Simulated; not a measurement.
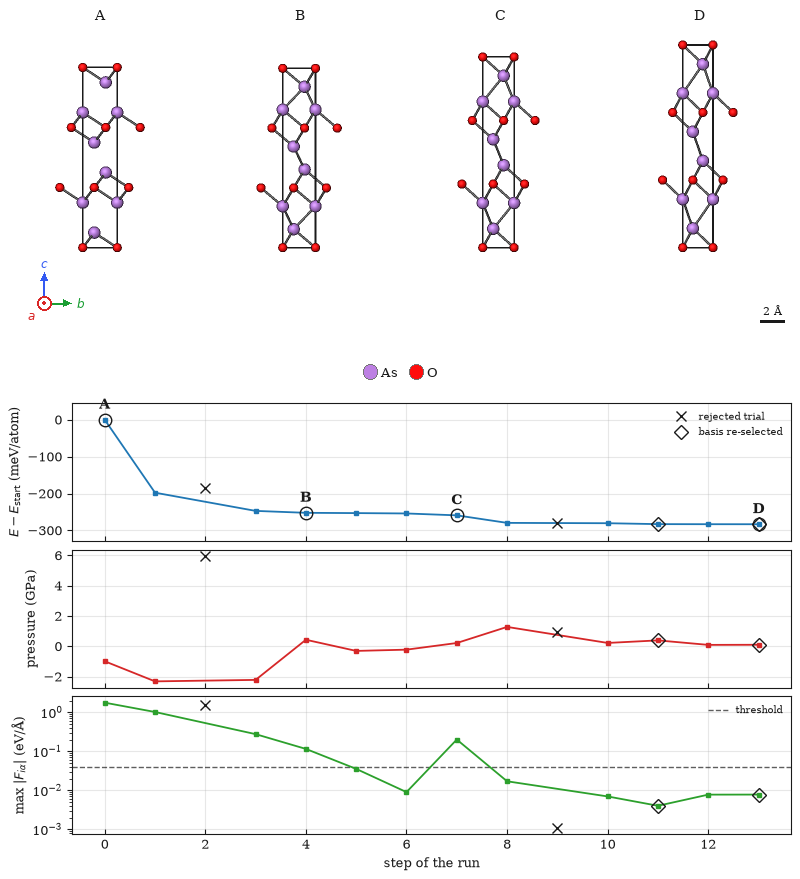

Frames of a relaxation of a crystal of As₂O (built on the cadmium chloride_166 type) (coarse preliminary run), marked on the history of the run. A ball-and-stick model of the conventional cell (3 times the calculation's cell), seen along the a axis. Lengths and directions refer to the drawn axes.

Case: anti-cadmium chloride type (R-3m, No. 166).

The calculation used DFT PBE, scalar-relativistic, plane waves, PAW.

The input:
```yaml
crystal:
  lattice:
    - [1.6937921502, 0.9779113538, 5.1156855873]
    - [-1.6937921502, 0.9779113538, 5.1156855873]
    - [0.0, -1.9558227077, 5.1156855873]
  atoms:
    - { symbol: As, position: [0.75, 0.75, 0.75] }
    - { symbol: As, position: [0.25, 0.25, 0.25] }
    - { symbol: O, position: [0.0, 0.0, 0.0] }
basis:
  ecutwfc: 420
kpoints:
  mp_grid: { grid: [6, 6, 6] }
hamiltonian:
  xc: pbe
scf:
  occupations: { method: gaussian, width: 0.1 }
  lower_state_search: "off"
output:
  forces: true
  stress: true
  eigenvalues: true
relax:
  adjacent_minimum: "off"
  f_tol: 0.04
  max_steps: 70
  cell: { stress_tol: 0.4 }
```

Command:
```bash
dft run input.yaml --threads 1 --pin off --max-ram 2560MiB --backend cpu --events-out ev --progress --plain --runs-dir out
```

> What happens along the run?

The largest moves relative to the cell, 0.20 Å, are those of As1 and As2. As1 goes along +c. O stays in place. Cell: a = b 3.388 → 2.970 Å (−12.3 %), c 15.347 → 17.260 Å (+12.5 %). Volume −13.5 %. Some distances before and after: As1–As2 3.220 → 3.694 Å, As1–As1 3.388 → 2.970 Å, As1–As2 (another image) 3.220 → 3.016 Å, As1–O3 2.337 → 2.370 Å. The space group stays R-3m (No. 166). After 9 accepted moves (13 points after the start) the energy has fallen by 283 meV per atom. The largest force component goes from 1.8 to 0.0078 eV/Å. Pressure: −0.99 GPa at the start and 0.10 GPa at the end. The line search rejected the trial steps at points 2, 9 of the run. At 2 points the geometry stayed and the basis and grid were re-selected for the new cell (energy shift of 2.4 meV per atom at most each time). Cost: 28 s on 1 thread of Arm Neoverse V2 (shared host), peak memory 0.33 GiB. From step 0 to 4: As atoms move most (0.29 Å), volume −10.4 %, energy −252 meV per atom. From step 4 to 7: As atoms move most (0.06 Å), volume −2.2 %, energy −6.9 meV per atom. From step 7 to 13: As atoms move most (0.07 Å), volume −1.3 %, energy −24.1 meV per atom.

| step | E − E(0), meV/atom | largest force component, eV/Å | pressure, GPa | volume, Å³/atom | note |
| --- | --- | --- | --- | --- | --- |
| 0 | 0.00 | 1.7681 | -0.99 | 16.947 |  |
| 1 | -197.65 | 1.0197 | -2.31 | 15.965 |  |
| 2 | -185.73 | 1.5714 | 5.96 | 14.583 | rejected |
| 3 | -246.98 | 0.2757 | -2.21 | 15.612 |  |
| 4 | -252.21 | 0.1152 | 0.43 | 15.190 |  |
| 5 | -252.97 | 0.0355 | -0.30 | 15.260 |  |
| 6 | -253.96 | 0.0090 | -0.22 | 15.197 |  |
| 7 | -259.06 | 0.2004 | 0.22 | 14.852 |  |
| 8 | -279.47 | 0.0171 | 1.28 | 14.495 |  |
| 9 | -278.55 | 0.0011 | 0.95 | 14.508 | rejected |
| 10 | -280.40 | 0.0070 | 0.22 | 14.615 |  |
| 11 | -282.84 | 0.0040 | 0.39 | 14.615 | same geometry, new basis |
| 12 | -283.07 | 0.0078 | 0.09 | 14.653 |  |
| 13 | -283.14 | 0.0078 | 0.10 | 14.653 | same geometry, new basis |
